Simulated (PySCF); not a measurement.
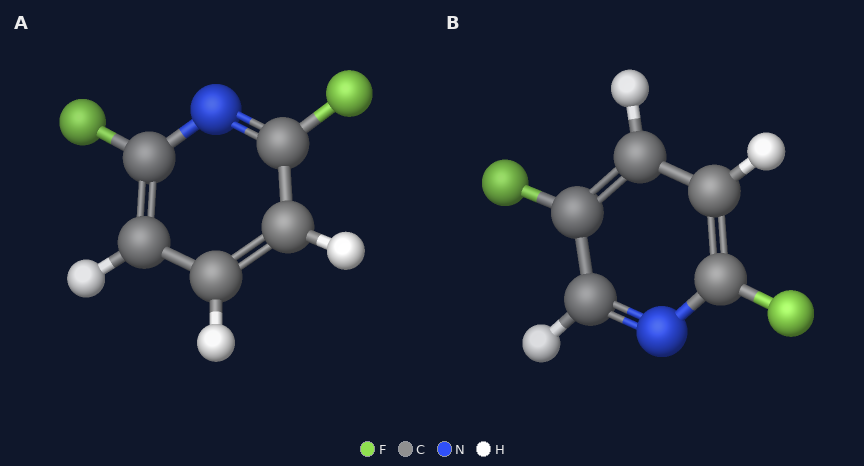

2 stationary structures of one formula. Geometries: PBE0-D3(BJ)/def2-SVP. Electronic energies: PBE0-D3(BJ)/def2-SVP (PySCF 2.14.0), without zero-point energy. No frequency run is at hand to confirm each as a minimum.

Which structure is the most stable?

A is lowest; B lies 33.2 kJ/mol above it. A is `Fc1cccc(F)n1`, B is `Fc1ccc(F)nc1`.

Run times: of two timed runs behind this (PBE0-D3(BJ)/def2-SVP geometry optimisation; inputs of 11 atoms), the shorter needed 42 s of wall time and the longer 61 s, on one thread (processor not recorded).
